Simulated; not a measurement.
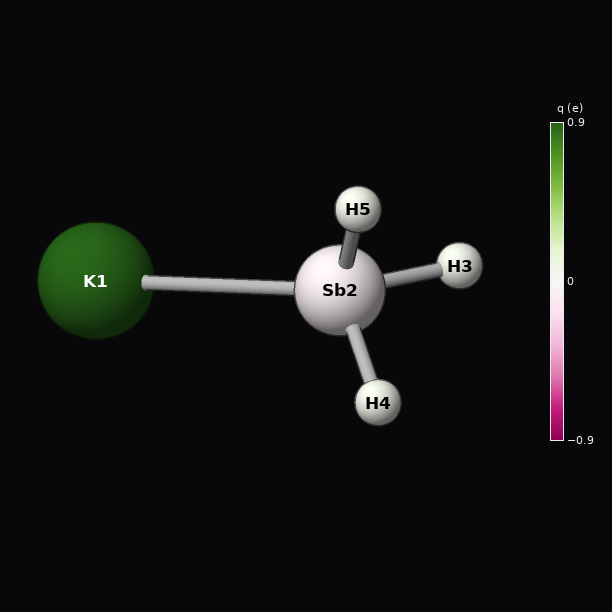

Atoms are coloured by their Mulliken charges. Charge +1, singlet. The computed structure is the end point of a PBE0-D4/def2-TZVP optimisation. Method: RKS PBE0-D4/def2-TZVP, core potentials on Sb.

List the Mulliken charges.

```json
{"atom": "K1", "value (e)": "0.89"}
{"atom": "Sb2", "value (e)": "−0.05"}
{"atom": "H3", "value (e)": "0.05"}
{"atom": "H4", "value (e)": "0.05"}
{"atom": "H5", "value (e)": "0.05"}
```

Mulliken values depend strongly on the basis set and can even reverse the polarity of a bond.

The PBE0-D4/def2-TZVP vibrational analysis behind this (5 atoms in its input) took 50 s on 2 threads of Arm Neoverse V1. The host was shared with other jobs. The program was a development build.
